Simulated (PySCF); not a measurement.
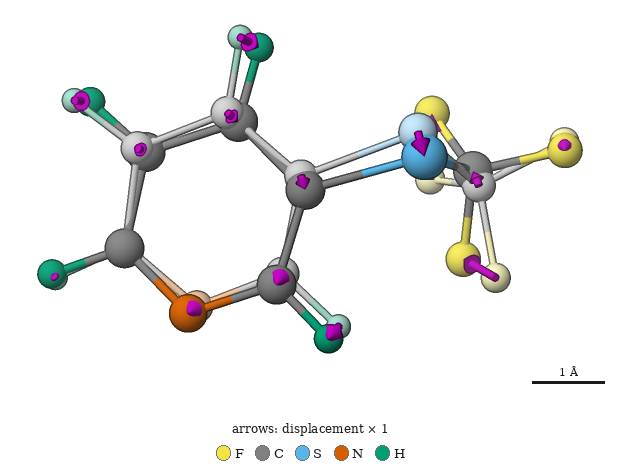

A relaxation of C6H4F3NS. The starting structure is drawn faded, the final one solid; purple arrows show the displacements, at their true length. The two geometries are superimposed by the best rigid fit.

A ball-and-stick model, seen face on.

The start comes from GFN2-xTB. Its atoms were then displaced at random by about 0.01 Å.

These are results of PBE0-D3(BJ)/def2-SVP geometry optimisation, gas phase (PySCF), not measurements. 

> What did the optimiser do to the structure, and how much energy did it gain?

The atom that moves furthest after the best rigid fit is an F atom (0.94 Å). Largest moves by element: F 0.94 Å, H 0.60 Å, S 0.39 Å, C 0.38 Å, N 0.35 Å. Among the contacts that change: C–F 1.364 → 1.326 Å, C–H 1.117 → 1.092 Å, C–C 1.373 → 1.395 Å, C–N 1.311 → 1.327 Å. Bond angles that change, for instance: C–C–H 122.2° → 119.5°, F–C–S 110.1° → 107.7°, S–C–C 119.0° → 121.1°. Among other motions, torsion angles change about C–S by about 35°. Over 9 geometry steps the energy falls by 15.0 kJ/mol.

The PBE0-D3(BJ)/def2-SVP geometry optimisation behind this (15 atoms in its input) took 2.8 min of wall time on one thread of Arm Neoverse V1, with a peak memory of 0.81 GiB. The host was shared with other jobs, which can slow a run.
